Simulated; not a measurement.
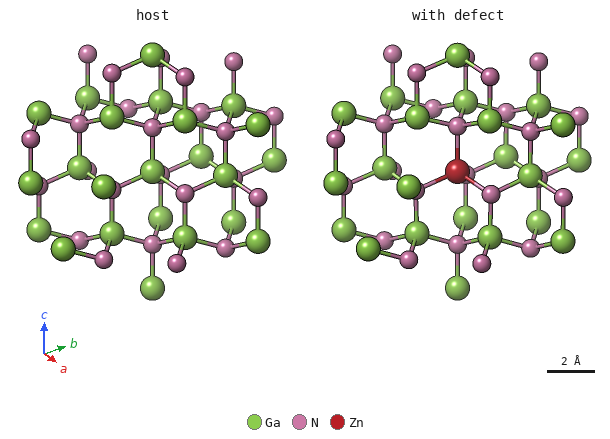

Left: perfect GaN. Right: the same region with one point defect, after relaxing the atoms in a supercell of 288 sites. Style: ball-and-stick. Shown: the atoms within 6.0 Å of one point, in a slice 5.0 Å thick across the line of sight, slightly off an axis.

Theory: DFT, PBEsol, PAW, plane waves. Settings: plane-wave cutoff 420 eV; k-point mesh 1 × 1 × 1; mesh shifted by (0.25, 0.25, 0.25); no spin polarisation. Fermi-Dirac smearing of 0.01 eV. A uniform background neutralises the charged cell. The axes drawn are those of the host's conventional cell.

**Which defect is it?**

A gallium atom is replaced by zinc.

The charge state of the cell is −1.

**What does the relaxation do around it?**

In the host the Ga atom has 4 N at 1.94 to 1.95 Å; the Zn atom ends with 4 N at 2.01 Å. Of the host's atoms, a nitrogen atom moves furthest from its site, by 0.07 Å.

Limits of the set-up: the cell is charged, on a uniform background, and energies carry no finite-size correction.

The PBEsol relaxation behind this (288 atoms in its input) needed 39 s of wall time on one NVIDIA GB300 GPU, with 8 threads of Arm Neoverse V2. The machine was shared, so the time is rough. The program was a development build.
